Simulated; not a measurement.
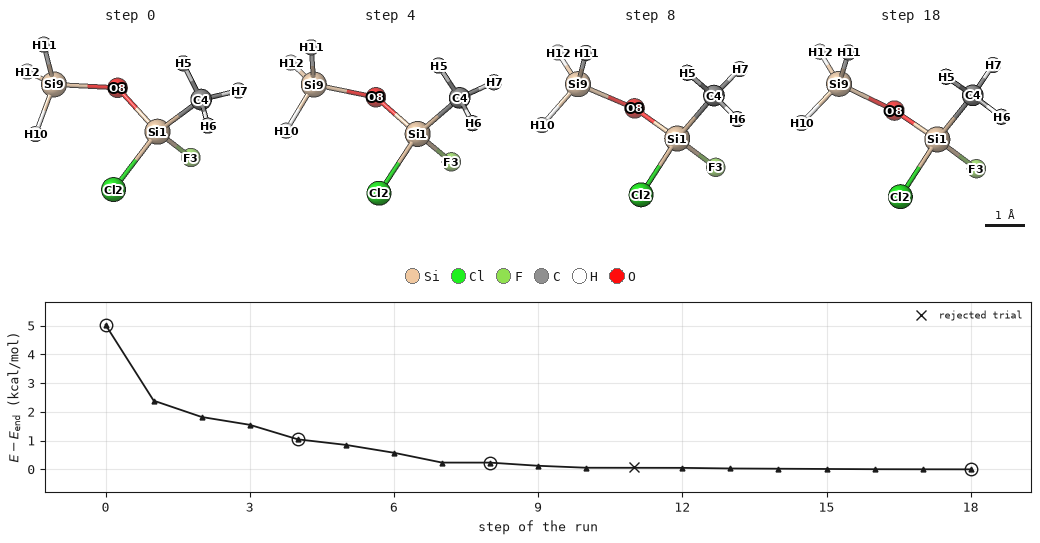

Frames of a relaxation of CH6ClFOSi2, marked on the history of the run. The picture is a ball-and-stick view, seen at a tilt.

The run prepares the start of a later molecular dynamics calculation, from a guessed geometry.

All numbers below come from RKS B3LYP-D4/STO-3G. Settings: no spin polarisation; force threshold 0.02 eV/Å; at most 40 steps.

Q: Describe the path.

A: The energy falls by 5.03 kcal/mol in 17 accepted moves (18 points after the start). The largest force component goes from 1.8 to 0.019 eV/Å. The line search rejected the trial step at point 11 of the run, counted from 0. The forces were under the threshold at step 16 (counted from 0), but the run went on from there. The atom that moves furthest after the best rigid fit is H7 (0.95 Å). By element the largest moves are H 0.95 Å, O 0.67 Å, F 0.35 Å, Cl 0.34 Å, C 0.25 Å, Si 0.20 Å. Among the contacts that change: Si1–F3 1.590 → 1.623 Å, Si1–O8 1.679 → 1.659 Å, O8–Si9 1.680 → 1.700 Å, Si9–H12 1.460 → 1.445 Å. Among the angles between lasting bonds that change: C4–Si1–O8 109.5° → 114.7°, F3–Si1–O8 109.5° → 105.2°, O8–Si9–H12 109.5° → 105.9°. Among other motions, groups turn about O8–Si9 by about 55°, Si1–O8 by about 40°, Si1–C4 by about 40°. The run took 78 s on 1 thread of AMD EPYC 7R43 64-Core Processor (Zen 3), on a shared host, peak memory 0.2 GiB. From step 0 to 4: H10 moves most (0.29 Å), energy −3.98 kcal/mol. From step 4 to 8: H7 moves most (0.51 Å), energy −0.81 kcal/mol. From step 8 to 18: H7 moves most (0.20 Å), energy −0.23 kcal/mol.

| step | E − E(0), kcal/mol | largest force component, eV/Å | note |
| --- | --- | --- | --- |
| 0 | 0.00 | 1.7865 |  |
| 1 | -2.64 | 0.8897 |  |
| 2 | -3.21 | 0.4176 |  |
| 3 | -3.48 | 0.1459 |  |
| 4 | -3.98 | 0.1022 |  |
| 5 | -4.18 | 0.3834 |  |
| 6 | -4.45 | 0.2010 |  |
| 7 | -4.79 | 0.1698 |  |
| 8 | -4.79 | 0.5173 |  |
| 9 | -4.90 | 0.1928 |  |
| 10 | -4.97 | 0.0461 |  |
| 11 | -4.96 | 0.2281 | rejected |
| 12 | -4.98 | 0.0669 |  |
| 13 | -5.00 | 0.0445 |  |
| 14 | -5.01 | 0.0843 |  |
| 15 | -5.02 | 0.0458 |  |
| 16 | -5.02 | 0.0149 |  |
| 17 | -5.03 | 0.0435 |  |
| 18 | -5.03 | 0.0192 |  |

Limits of the set-up: STO-3G is a minimal basis, so the numbers are rough.
